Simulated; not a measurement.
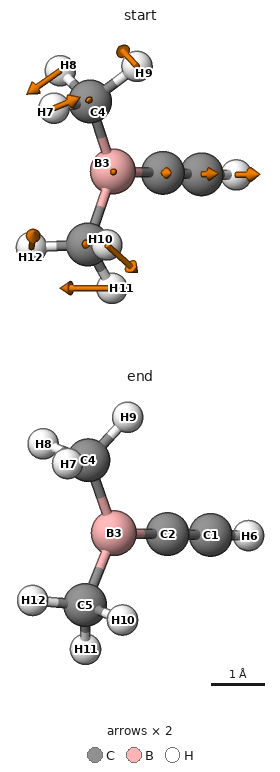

The structure of C$_{4}$H$_{7}$B (coarse preliminary run) before (top) and after (bottom) a relaxation, at one scale. The orange arrows give the displacements, 2 times their true length.

A ball-and-stick model, seen from a free direction.

The start comes from a force field.

The calculation used RKS PBE-D4/def2-SVP. (force threshold 0.03 eV/Å; at most 200 steps)

Question: Summarise the run.

Answer: Over 14 accepted moves (15 points after the start) the energy falls by 13.3 kcal/mol. The largest force component goes from 11 to 0.016 eV/Å. The line search rejected the trial step at point 10 of the run, counted from 0. The forces were under the threshold at step 4 (counted from 0), but the run went on from there. H11 moves most after the best rigid fit: 0.56 Å. Largest moves by element: H 0.56 Å, C 0.18 Å, B 0.05 Å. Among the contacts that change: C1–C2 1.152 → 1.232 Å, C1–H6 1.129 → 1.082 Å, B3–C5 1.620 → 1.576 Å, C4–H9 1.148 → 1.108 Å. Among the angles between lasting bonds that change: B3–C5–H11 108.5° → 114.7°, B3–C5–H12 108.9° → 113.6°, H10–C5–H12 110.3° → 105.9°. Among other motions, groups turn about B3–C5 by about 30°, B3–C4 by about 25°. The run took roughly 90 core-seconds on a shared host.
